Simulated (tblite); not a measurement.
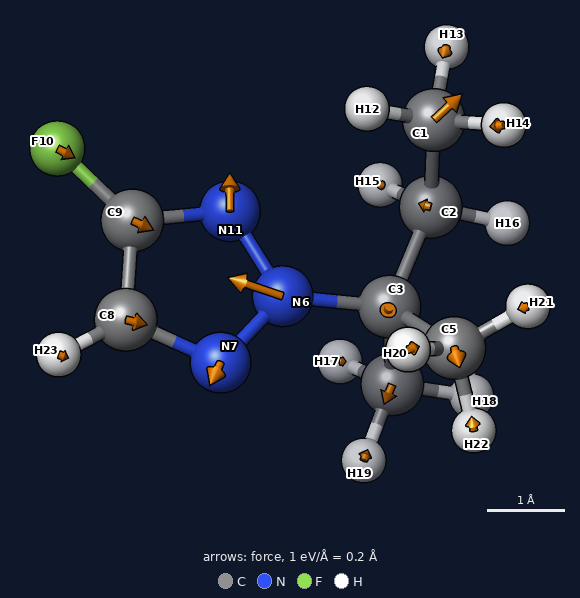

Starting geometry of C$_{7}$H$_{12}$FN$_{3}$ with the computed forces as orange arrows. Style: ball-and-stick. Shown at a tilt.

Theory: GFN2-xTB geometry optimisation, gas phase in tblite. 

Is this structure relaxed? If not, where do the atoms go?

It isn't relaxed: the largest force vector, on an N atom, is 3.98 eV/Å. The final displacements have little in common with the starting forces (cosine between the two patterns 0.04). The largest move after the best rigid fit is that of the F atom, 1.30 Å. Largest moves by element: F 1.30 Å, H 1.16 Å, N 0.92 Å, C 0.60 Å. Near-neighbour distances that change, for instance: C–H 1.130 → 1.087 Å, C–N 1.366 → 1.327 Å, C–F 1.352 → 1.326 Å, C–C 1.500 → 1.524 Å. Bond angles that change, for instance: N–N–N 107.2° → 115.1°, N–N–C 111.5° → 103.8°, C–C–H 117.5° → 110.9°. Groups turn about C–N by about 55°, C–C by about 45°. After 155 geometry steps the energy has fallen by 90.8 kJ/mol.
